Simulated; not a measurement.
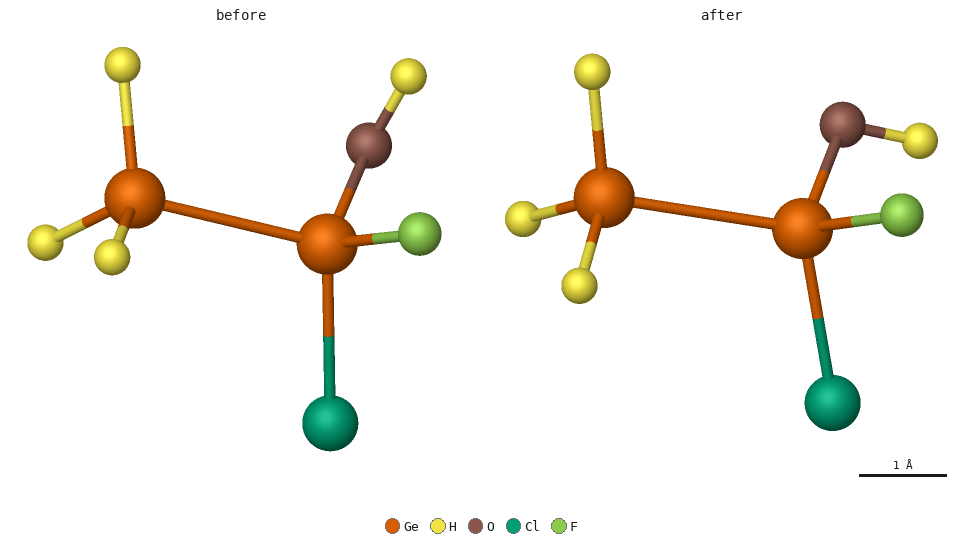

The structure of Ge2H4OClF before (left) and after (right) a relaxation, at one scale.

Style: ball-and-stick. Shown at a tilt.

The run prepares the start of a later molecular dynamics calculation, from a guessed geometry.

Method: RKS PBE/def2-SVP.

Input
```yaml
crystal:
  periodic: [false, false, false]
  atoms:
    - { symbol: Ge, position_ang: [0.0, 0.0, 0.0] }
    - { symbol: Ge, position_ang: [0.0, 0.0, 2.4] }
    - { symbol: H, position_ang: [-1.3958, -0.4318, 2.9174] }
    - { symbol: H, position_ang: [1.0719, -0.9929, 2.9174] }
    - { symbol: H, position_ang: [0.324, 1.4247, 2.9174] }
    - { symbol: O, position_ang: [1.6691, 0.0, -0.5894] }
    - { symbol: H, position_ang: [1.9855, -0.9521, -0.7061] }
    - { symbol: Cl, position_ang: [-1.0456, 1.8115, -0.7393] }
    - { symbol: F, position_ang: [-0.7913, -1.3709, -0.5594] }
basis:
  gaussian: { orbitals: def2-SVP }
hamiltonian:
  xc: pbe
relax:
  f_tol: 0.02
  max_steps: 40
```

Launched with:
```bash
dft run input.yaml --threads 2 --pin off --max-ram 3072MiB --backend cpu --events-out ev --progress --plain --runs-dir out
```

### What changed between the two?

The largest move after the best rigid fit is that of H7, 1.06 Å. Largest moves by element: H 1.06 Å, Cl 0.36 Å, O 0.28 Å, F 0.25 Å, Ge 0.21 Å. Some distances before and after: Ge1–F9 1.679 → 1.762 Å, Ge1–Cl8 2.218 → 2.182 Å, O6–H7 1.010 → 0.977 Å, Ge1–Ge2 2.400 → 2.431 Å. Bond angles that change, for instance: Cl8–Ge1–F9 109.5° → 104.1°, Ge2–Ge1–Cl8 109.5° → 113.1°, O6–Ge1–F9 109.5° → 107.2°. Among other motions, groups turn about Ge1–O6 by about 95°. Over 18 accepted moves (21 points after the start) the energy falls by 0.286 eV. Largest force component: 2.6 eV/Å at the start, 0.0055 eV/Å at the end. The line search rejected the trial steps at points 10, 13, 20 of the run, counted from 0.

Cost: the PBE/def2-SVP relaxation behind this (9 atoms in its input) needed 32 s on 2 threads of Intel Xeon 6975P-C (Granite Rapids), with a peak memory of 0.21 GiB. The host was shared, and the program was a development build.
